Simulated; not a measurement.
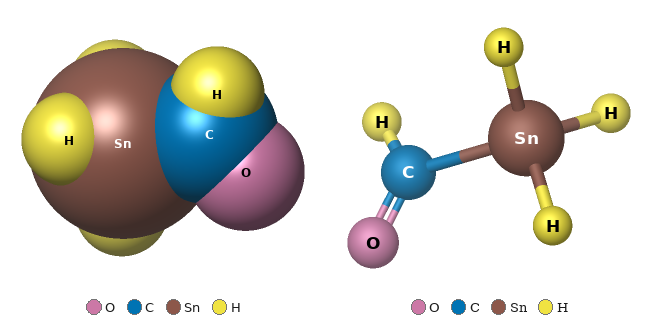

Both panels show the same species.

The geometry was computed by an optimisation with PBE0-D4/def2-TZVP. No frequency run is at hand to confirm it as a minimum.

Identify the structure.

The molecule is CH₄OSn. SMILES: `O=[CH][SnH3]`. The point group is Cs. Coordination: 1 C trigonal planar; 1 Sn tetrahedral.

The parts below concern this one geometry. Atoms keep their numbers from picture to picture.

## Charges

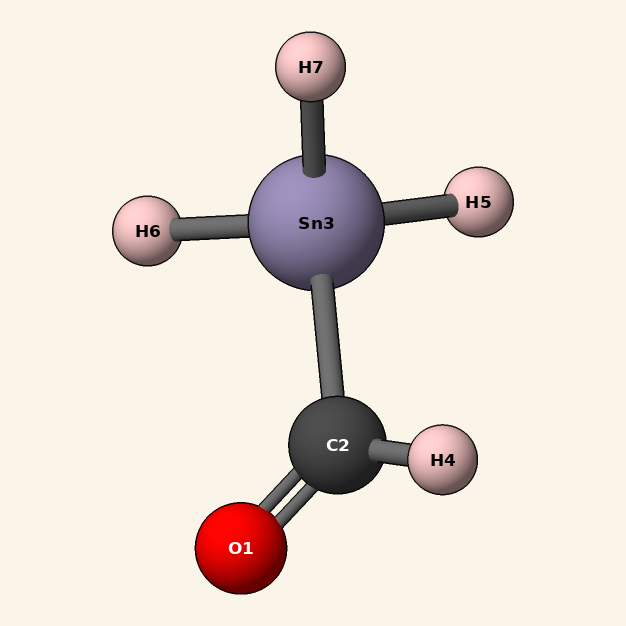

The questions are on Mulliken charges. No frequency run is at hand to confirm it as a minimum. Method: RKS PBE0-D4/def2-TZVP, core potentials on Sn.

Give the Mulliken charges atom by atom.

| atom | value (e) |
| --- | --- |
| O1 | −0.22 |
| C2 | −0.06 |
| Sn3 | 0.32 |
| H4 | 0.09 |
| H5 | −0.05 |
| H6 | −0.04 |
| H7 | −0.05 |

## Electronic properties

No frequency run is at hand to confirm it as a minimum. Properties computed with RKS PBE0-D4/def2-TZVPP, core potentials on Sn.

> What is the dispersion correction?

−9.1 kJ/mol.

> What is the HOMO–LUMO gap?

5.34 eV.

> Estimate the HOMO energy (Kohn–Sham orbital).

−6.86 eV.

## Dipole moment

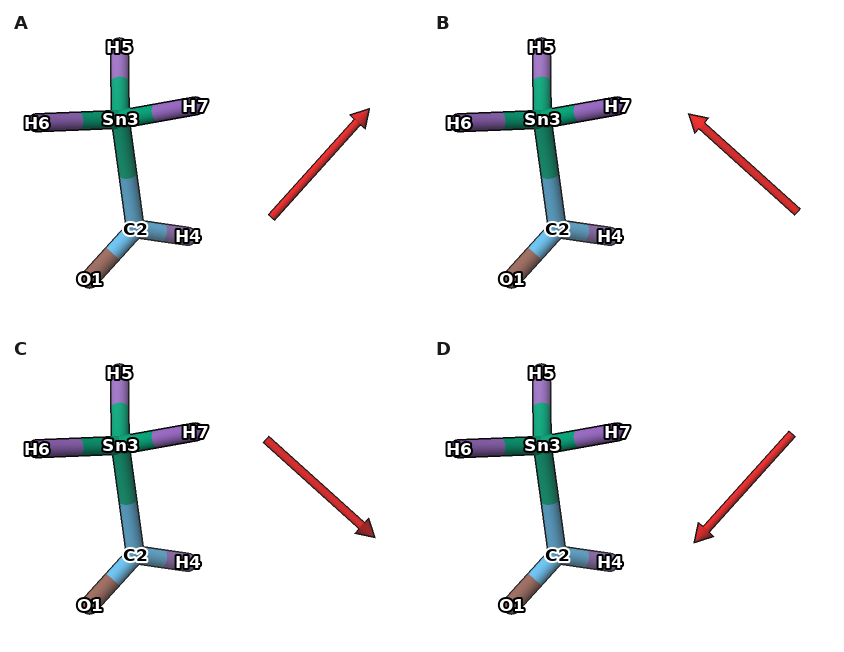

The same molecule four times, each with an arrow. No frequency run is at hand to confirm it as a minimum. Method: RKS PBE0-D4/def2-TZVP, core potentials on Sn.

> Which arrow points along the dipole moment, from the negative to the positive end?

A. The dipole moment is 1.95 D; it points from the side of O1 to the side of H5, H7 (the outermost atoms at the two ends).

Mulliken values depend strongly on the basis set and can even reverse the polarity of a bond.

Wall times with 7 atoms in the input: PBE0-D4/def2-TZVPP, 3.1 s; PBE0-D4/def2-TZVP relaxation, 3.5 min. They ran on 2 threads of Intel Xeon Platinum 8259CL. Launch command: `dft run in.yaml --threads 2 --pin off --events-out ev --progress --plain --max-ram 4352MiB`. The times give a sense of scale, and aren't a controlled comparison. The hosts were shared, so the times are rough. The program was a development build.
